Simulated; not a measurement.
**Run report: SiF₂ (charge +1), single-point calculation**

- system: SiF₂, charge +1, multiplicity 2
- method: BLYP/def2-TZVPP, UKS

The geometry was optimised with r2SCAN/def2-SVP.

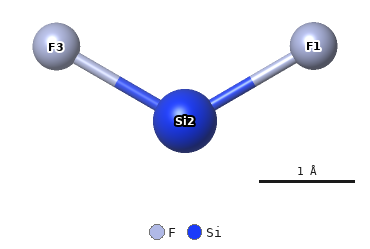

The input geometry (ball-and-stick view, seen on its broad side; atoms are numbered from 1 in the order of the input). Bond lengths as drawn: F–Si 1.57 Å.

### Input
```yaml
basis:
  gaussian: {orbitals: def2-TZVPP}
crystal:
  periodic: [false, false, false]
  atoms:
    - {symbol: F, position_ang: [0.084628, 1.363651, 0.197776]}
    - {symbol: Si, position_ang: [-0.457751, -0.035703, -0.253999]}
    - {symbol: F, position_ang: [0.373123, -1.327948, 0.056223]}
total_charge: 1
magnetization: {spin_polarized: true, initial_magnetization: 1}
hamiltonian: {xc: {name: BLYP}}
```

Hardware: 1 thread of Arm Neoverse V2, 24 GiB of memory available, shared host.

Launched with:
```bash
dft run run.yaml --threads 1 --pin off --max-ram 3480MiB --events-out events.jsonl --progress --plain --runs-dir runs
```

### The program's output
```
Functional definition: BLYP
  name "BLYP"
  parameter beta = 0.0042
  parameter a = 0.04918
  parameter b = 0.132
  parameter c = 0.2533
  parameter d = 0.349
  exchange = b88_x(beta = beta)
  correlation = lyp_c(a = a, b = b, c = c, d = d)
600 factors; their error is unknown
mean field evaluation 1: about -13286.3353 eV, gradient 8.4e1 eV
mean field evaluation 2: about -13111.1294 eV, gradient 2.2e2 eV
mean field evaluation 4: about -13305.7692 eV, gradient 8.2e0 eV
mean field evaluation 8: about -13305.9896 eV, gradient 6.0e-2 eV
mean field evaluation 16: about -13305.9896 eV, gradient 2.0e-5 eV
mean field -13305.98957376 eV, -488.9860977119 hartree, gradient 2.0e-5 eV, S^2 0.751484; 0 other end points of the search recorded, 0 dependent functions left out
reference -13305.98979763 eV, -488.9861059392 hartree; 16, 15 occupied and 88, 89 virtual orbitals, 600 factors
Total energy: -13305.98979763 eV, -488.9861059392 hartree
```

### Results in brief

```tsv
quantity	value
outcome	converged
total energy	−488.986106 hartree
basis functions	104
⟨S²⟩	0.751
SCF solution under orbital rotations	stable
wall time	1.8 s
peak memory	0.11 GiB
```
